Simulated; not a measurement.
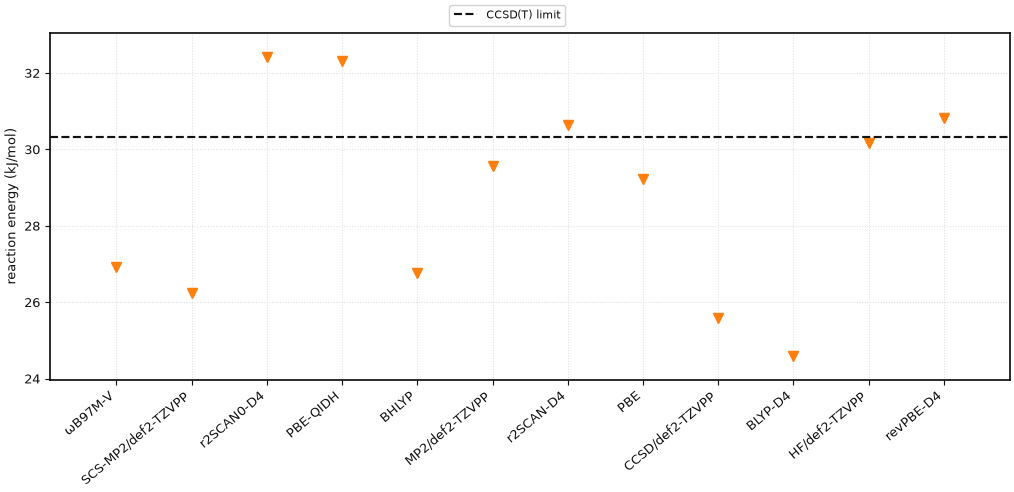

Electronic reaction energy of HfHOCl₂F ([OH][Hf]([F])([Cl])[Cl]) + H₂O (O) → HfH₂O₂ClF ([OH][Hf]([OH])([F])[Cl]) + HCl (Cl) (SMILES in brackets) at several levels (functionals in def2-TZVPP unless a basis is named), isolated molecules at PBE0-D4 triple-zeta geometries, minima by their frequencies, no zero-point or thermal terms. The line is frozen-core CCSD(T) at the basis limit (MP2 extrapolated from triple and quadruple zeta, plus CCSD(T) less MP2 in a smaller set). PBE-QIDH holds a correlation term that converges slowly with the basis, so part of the distance to the limit is basis error. No dispersion term is added to PBE-QIDH, BHLYP and PBE. The distance of SCS-MP2/def2-TZVPP, MP2/def2-TZVPP and CCSD/def2-TZVPP to the limit includes basis error. Core potentials past Kr.

**What range do the values span, the line included?**

From 24.6 kJ/mol (BLYP-D4) to 32.4 kJ/mol (r2SCAN0-D4).

**What do zero-point energy and temperature add?**

Zero-point change −9.7 kJ/mol; at 298.15 K and 1 bar the CCSD(T) limit plus thermal terms gives an enthalpy of reaction of 21.4 and a free energy of 20.1 kJ/mol (harmonic PBE0-D4 modes, ideal gas).

Note: outer-core shells are correlated without core-valence functions, which makes the correlated values less sure; spin-orbit coupling is left out, and with Hf it can shift these values.
